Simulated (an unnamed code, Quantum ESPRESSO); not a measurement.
# Band offsets of the BAs/BeS(110) superlattice, 5 + 5 layers, a = 4.748 Å, part 7 of 7

Aim: valence and conduction offsets of the BAs/BeS(110) superlattice, 5 + 5 layers, a = 4.748 Å from the line-up of mean potentials.

Quantum ESPRESSO 7.5; plane-wave DFT, LDA, GBRV ultrasoft pseudopotentials; cross-check by the unnamed code with PAW datasets.

So far. Step 14 (Projected density of states): The atomic orbitals miss 0.4 % of the occupied states; for empty states the projections can miss much more. Step 18 (Offsets by the unnamed code's align-bands): The step of the mean potential differs from pw.x's, since each set of potentials has its own local parts; only the offsets compare.

**20. Ground state of bulk BeS, with degauss = 0.005, mixing_mode = plain and electron_maxstep = 100**

How much does a setting matter? One run is repeated with a change.

Level of this step: plane-wave DFT, LDA, GBRV ultrasoft pseudopotentials (Quantum ESPRESSO 7.5).

Input file b.w0.in:

```
&control
  prefix = 'b.w0'
  outdir = './out'
  pseudo_dir = './pseudo'
  calculation = 'scf'
  tprnfor = .true.
/
&system
  ibrav = 0
  nat = 4
  ntyp = 2
  ecutwfc = 40
  ecutrho = 200
  occupations = 'smearing'
  smearing = 'fd'
  degauss = 0.005
/
&electrons
  conv_thr = 1e-07
  mixing_beta = 0.5
  electron_maxstep = 100
  mixing_mode = 'plain'
/
ATOMIC_SPECIES
  Be  9.0122  be_lda_v1.4.uspp.F.UPF
  S   32.0600  s_lda_v1.4.uspp.F.UPF
CELL_PARAMETERS angstrom
  4.74800000000000 0.00000000000000 0.00000000000000
  0.00000000000000 3.35734299707373 0.00000000000000
  0.00000000000000 0.00000000000000 3.35734299707373
ATOMIC_POSITIONS crystal
  Be  0.000000000000 0.000000000000 0.000000000000
  S   0.250000000000 0.500000000000 0.000000000000
  Be  0.500000000000 0.500000000000 0.500000000000
  S   0.750000000000 0.000000000000 0.500000000000
K_POINTS automatic
  6 8 8 0 0 0
```

Run with:

```console
$ OMP_NUM_THREADS=1 mpirun -n 4 pw.x -nk 4 -in b.w0.in > b.w0.out
```

The program printed:

```text
[banner, memory and clock lines left out]
Program PWSCF v.7.5 starts
[citation notice left out]

[...]
Message from routine setup:
[...]
bravais-lattice index     =            0
     lattice parameter (alat)  =       8.9724  a.u.
     unit-cell volume          =     361.1592 (a.u.)^3
     number of atoms/cell      =            4
     number of atomic types    =            2
     number of electrons       =        20.00
     number of Kohn-Sham states=           14
     kinetic-energy cutoff     =      40.0000  Ry
     charge density cutoff     =     200.0000  Ry
     scf convergence threshold =      1.0E-07
     mixing beta               =       0.5000
     number of iterations used =            8  plain     mixing
     Exchange-correlation=  SLA  PZ   NOGX NOGC
                           (   1   1   0   0   0   0   0)

[...]
PseudoPot. # 1 for Be read from file:
     ./pseudo/be_lda_v1.4.uspp.F.UPF
     Pseudo is Ultrasoft, Zval =  4.0
     Generated by new atomic code, or converted to UPF format
     Using radial grid of  769 points,  6 beta functions with:
                l(1) =   0
                l(2) =   0
                l(3) =   0
                l(4) =   1
                l(5) =   1
                l(6) =   2
     Q(r) pseudized with 10 coefficients,  rinner =    1.000   1.000   1.000
                                                       1.000   1.000

     PseudoPot. # 2 for S  read from file:
     ./pseudo/s_lda_v1.4.uspp.F.UPF
     Pseudo is Ultrasoft + core correction, Zval =  6.0
     Generated by new atomic code, or converted to UPF format
     Using radial grid of  907 points,  6 beta functions with:
                l(1) =   0
                l(2) =   0
                l(3) =   1
                l(4) =   1
                l(5) =   2
                l(6) =   2
     Q(r) pseudized with  8 coefficients,  rinner =    1.300   1.300   1.300
                                                       1.300   1.300

     atomic species   valence    mass     pseudopotential
     Be                4.00     9.01220     Be( 1.00)
     S                 6.00    32.06000     S ( 1.00)

      8 Sym. Ops. (no inversion) found

[...]
number of k points=    60  Fermi-Dirac smearing, width (Ry)=  0.0050
[...]
Dense  grid:    17225 G-vectors     FFT dimensions: (  45,  30,  30)

     Smooth grid:    12401 G-vectors     FFT dimensions: (  40,  25,  25)

     Initial potential from superposition of free atoms

     starting charge      19.9996, renormalised to      20.0000
     Starting wfcs are   18 randomized atomic wfcs

     Self-consistent Calculation

     iteration #  1     ecut=    40.00 Ry     beta= 0.50
     Davidson diagonalization with overlap
     ethr =  1.00E-02,  avg # of iterations =  4.3

     Threshold (ethr) on eigenvalues was too large:
     Diagonalizing with lowered threshold

     Davidson diagonalization with overlap
     ethr =  4.75E-04,  avg # of iterations =  2.0

     total energy              =    -104.49686192 Ry
     estimated scf accuracy    <       0.09787533 Ry

     iteration #  2     ecut=    40.00 Ry     beta= 0.50
[...]
total energy              =    -104.49582316 Ry
     estimated scf accuracy    <       0.01511089 Ry

     iteration #  3     ecut=    40.00 Ry     beta= 0.50
[...]
total energy              =    -104.49819702 Ry
     estimated scf accuracy    <       0.00040470 Ry

     iteration #  4     ecut=    40.00 Ry     beta= 0.50
[...]
total energy              =    -104.49845147 Ry
     estimated scf accuracy    <       0.00002435 Ry

     iteration #  5     ecut=    40.00 Ry     beta= 0.50
[...]
total energy              =    -104.49846543 Ry
     estimated scf accuracy    <       0.00001175 Ry

     iteration #  6     ecut=    40.00 Ry     beta= 0.50
[...]
End of self-consistent calculation

          k = 0.0000 0.0000 0.0000 (  1523 PWs)   bands (ev):

   -90.9667 -90.9662  -8.0107  -5.5976   0.7293   3.1965   3.1965   6.0975
     6.0975   6.0976   8.8501  10.8245  11.5824  11.5825

          k = 0.0000 0.0000 0.1768 (  1539 PWs)   bands (ev):

   -90.9666 -90.9665  -7.8810  -5.5818   0.8590   2.5799   3.3223   5.2844
     5.7153   6.0437   9.4216  11.4812  11.6511  11.7314

[...]
the Fermi energy is     7.5372 ev

!    total energy              =    -104.49846777 Ry
     estimated scf accuracy    <       0.00000004 Ry
     smearing contrib. (-TS)   =      -0.00000000 Ry
     internal energy E=F+TS    =    -104.49846777 Ry

     The total energy is F=E-TS. E is the sum of the following terms:
     one-electron contribution =     -31.56642377 Ry
     hartree contribution      =      15.49686077 Ry
     xc contribution           =     -26.70514113 Ry
     ewald contribution        =     -61.72376363 Ry

     convergence has been achieved in   6 iterations

     Forces acting on atoms (cartesian axes, Ry/au):

     atom    1 type  1   force =     0.00000000    0.00000000    0.00000000
     atom    2 type  2   force =     0.00000475    0.00000000    0.00000000
     atom    3 type  1   force =     0.00000000    0.00000000    0.00000000
     atom    4 type  2   force =    -0.00000475    0.00000000    0.00000000

     Total force =     0.000007     Total SCF correction =     0.000008
     SCF correction compared to forces is large: reduce conv_thr to get better values

[...]
```

Hardware: 4 MPI ranks of Arm Neoverse V2, shared host.

Beside the run it was changed from:

```csv
quantity,this run,unchanged run,difference
free energy (eV),-1421.774,-1421.774,0
SCF iterations,6,6,
```

The free energy moves by +0 meV an atom.

**21. Self-consistent run of bulk BeS, with K_POINTS = [1, 1, 1]**

One more run, with a changed input.

Input file b.bad.in:

```
&control
  prefix = 'b.bad'
  outdir = './out'
  pseudo_dir = './pseudo'
  calculation = 'scf'
  tprnfor = .true.
/
&system
  ibrav = 0
  nat = 4
  ntyp = 2
  ecutwfc = 40
  ecutrho = 200
  occupations = 'smearing'
  smearing = 'fd'
  degauss = 0.002
/
&electrons
  conv_thr = 1e-07
  mixing_beta = 0.5
  electron_maxstep = 75
/
ATOMIC_SPECIES
  Be  9.0122  be_lda_v1.4.uspp.F.UPF
  S   32.0600  s_lda_v1.4.uspp.F.UPF
CELL_PARAMETERS angstrom
  4.74800000000000 0.00000000000000 0.00000000000000
  0.00000000000000 3.35734299707373 0.00000000000000
  0.00000000000000 0.00000000000000 3.35734299707373
ATOMIC_POSITIONS crystal
  Be  0.000000000000 0.000000000000 0.000000000000
  S   0.250000000000 0.500000000000 0.000000000000
  Be  0.500000000000 0.500000000000 0.500000000000
  S   0.750000000000 0.000000000000 0.500000000000
K_POINTS automatic
  1 1 1 0 0 0
```

Run with:

```console
$ OMP_NUM_THREADS=1 mpirun -n 4 pw.x -nk 1 -in b.bad.in > b.bad.out
```

The program printed:

```text
[banner, memory and clock lines left out]
Program PWSCF v.7.5 starts
[citation notice left out]

[...]
Message from routine setup:
[...]
bravais-lattice index     =            0
     lattice parameter (alat)  =       8.9724  a.u.
     unit-cell volume          =     361.1592 (a.u.)^3
     number of atoms/cell      =            4
     number of atomic types    =            2
     number of electrons       =        20.00
     number of Kohn-Sham states=           14
     kinetic-energy cutoff     =      40.0000  Ry
     charge density cutoff     =     200.0000  Ry
     scf convergence threshold =      1.0E-07
     mixing beta               =       0.5000
     number of iterations used =            8  plain     mixing
     Exchange-correlation=  SLA  PZ   NOGX NOGC
                           (   1   1   0   0   0   0   0)

[...]
PseudoPot. # 1 for Be read from file:
     ./pseudo/be_lda_v1.4.uspp.F.UPF
     Pseudo is Ultrasoft, Zval =  4.0
     Generated by new atomic code, or converted to UPF format
     Using radial grid of  769 points,  6 beta functions with:
                l(1) =   0
                l(2) =   0
                l(3) =   0
                l(4) =   1
                l(5) =   1
                l(6) =   2
     Q(r) pseudized with 10 coefficients,  rinner =    1.000   1.000   1.000
                                                       1.000   1.000

     PseudoPot. # 2 for S  read from file:
     ./pseudo/s_lda_v1.4.uspp.F.UPF
     Pseudo is Ultrasoft + core correction, Zval =  6.0
     Generated by new atomic code, or converted to UPF format
     Using radial grid of  907 points,  6 beta functions with:
                l(1) =   0
                l(2) =   0
                l(3) =   1
                l(4) =   1
                l(5) =   2
                l(6) =   2
     Q(r) pseudized with  8 coefficients,  rinner =    1.300   1.300   1.300
                                                       1.300   1.300

     atomic species   valence    mass     pseudopotential
     Be                4.00     9.01220     Be( 1.00)
     S                 6.00    32.06000     S ( 1.00)

      8 Sym. Ops. (no inversion) found

[...]
number of k points=     1  Fermi-Dirac smearing, width (Ry)=  0.0020
[...]
Dense  grid:    17225 G-vectors     FFT dimensions: (  45,  30,  30)

     Smooth grid:    12401 G-vectors     FFT dimensions: (  40,  25,  25)

     Initial potential from superposition of free atoms

     starting charge      19.9996, renormalised to      20.0000
     Starting wfcs are   18 randomized atomic wfcs

     Self-consistent Calculation

     iteration #  1     ecut=    40.00 Ry     beta= 0.50
     Davidson diagonalization with overlap
     ethr =  1.00E-02,  avg # of iterations =  4.0

     total energy              =    -103.51635465 Ry
     estimated scf accuracy    <       0.32628707 Ry

     iteration #  2     ecut=    40.00 Ry     beta= 0.50
[...]
total energy              =    -103.54466762 Ry
     estimated scf accuracy    <       0.03681100 Ry

     iteration #  3     ecut=    40.00 Ry     beta= 0.50
[...]
total energy              =    -103.54660620 Ry
     estimated scf accuracy    <       0.00398940 Ry

     iteration #  4     ecut=    40.00 Ry     beta= 0.50
[...]
total energy              =    -103.54784353 Ry
     estimated scf accuracy    <       0.00015419 Ry

     iteration #  5     ecut=    40.00 Ry     beta= 0.50
[...]
total energy              =    -103.54792196 Ry
     estimated scf accuracy    <       0.00002939 Ry

     iteration #  6     ecut=    40.00 Ry     beta= 0.50
[...]
total energy              =    -103.54792253 Ry
     estimated scf accuracy    <       0.00000977 Ry

     iteration #  7     ecut=    40.00 Ry     beta= 0.50
[...]
total energy              =    -103.54792424 Ry
     estimated scf accuracy    <       0.00000069 Ry

     iteration #  8     ecut=    40.00 Ry     beta= 0.50
[...]
End of self-consistent calculation

          k = 0.0000 0.0000 0.0000 (  1523 PWs)   bands (ev):

   -91.3719 -91.3706  -7.3233  -4.7116   1.2089   3.7667   3.7667   6.8966
     6.8966   6.9219   9.0404  11.0491  11.8152  11.8223

     the Fermi energy is     8.0421 ev

!    total energy              =    -103.54792488 Ry
     estimated scf accuracy    <       0.00000007 Ry
     smearing contrib. (-TS)   =       0.00000000 Ry
     internal energy E=F+TS    =    -103.54792488 Ry

     The total energy is F=E-TS. E is the sum of the following terms:
     one-electron contribution =     -31.04385440 Ry
     hartree contribution      =      16.23795296 Ry
     xc contribution           =     -27.01825981 Ry
     ewald contribution        =     -61.72376363 Ry

     convergence has been achieved in   8 iterations

     Forces acting on atoms (cartesian axes, Ry/au):

     atom    1 type  1   force =     0.00000000    0.00000000    0.00000000
     atom    2 type  2   force =     0.00010066    0.00000000    0.00000000
     atom    3 type  1   force =     0.00000000    0.00000000    0.00000000
     atom    4 type  2   force =    -0.00010066    0.00000000    0.00000000

     Total force =     0.000142     Total SCF correction =     0.000550
     SCF correction compared to forces is large: reduce conv_thr to get better values

[...]
```

Hardware: 4 MPI ranks.

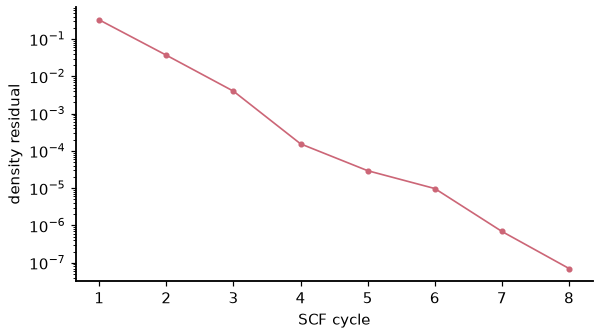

Residual by cycle in this run.

The SCF loop closed, but a setting was changed on purpose, so the numbers serve as a test and not as the result.

The fault put into the input: the zone centre alone (K_POINTS = [1, 1, 1]).

Beside the run it was changed from:

```csv
quantity,this run,unchanged run,difference
free energy (eV),-1408.841,-1421.774,13
SCF iterations,8,6,
```

The free energy moves by +3.2e+03 meV an atom.

**22. What came out**

```
valence top of BeS less that of BAs       : -1.96 eV
conduction bottom of BeS less that of BAs : -0.31 eV
gap of bulk BAs along the path            : 1.10 eV
gap of bulk BeS along the path            : 2.75 eV
the valence offset by unnamed             : -1.97 eV
```

The valence top of BeS lies 1.96 eV below that of BAs, and its conduction bottom 0.31 eV below (LDA, GBRV ultrasoft). At this level the alignment is staggered (type II). The conduction bottom lies on the line from Γ to X in BAs and at X in BeS. The atoms are held on ideal sites, so the interface is not relaxed. The thickness of the layers was not varied. Quantum ESPRESSO and the unnamed code give -1.96 and -1.97 eV for the valence offset, which agree. Both crystals are held cubic at a = 4.748 Å, a typed value between or near their lattice constants, which no run here tested; a real film grown on one of them would be clamped in the plane and relax along the normal. Semilocal gaps are too small and can put the valleys in the wrong order, which spoils the conduction offset more than the valence offset. Spin-orbit coupling is left out; depending on the atoms that carry the levels of interest, it can split and shift them by tens to hundreds of meV.

[Logs are printed without paths, hosts, clocks, repeated set-up lines and the standing remarks that a program may print on its own settings, such as how far it seeks lower states.]

[Hosts, paths, dates, database ids (printed as entryN), source tags and the programs' standing remarks are cut or masked in the printed files.]

[Maps of the electrostatic potential energy from the unnamed code leave out the sawtooth potential of an applied field or a dipole correction, so their vacuum need not be flat; planar profiles and work functions include it.]
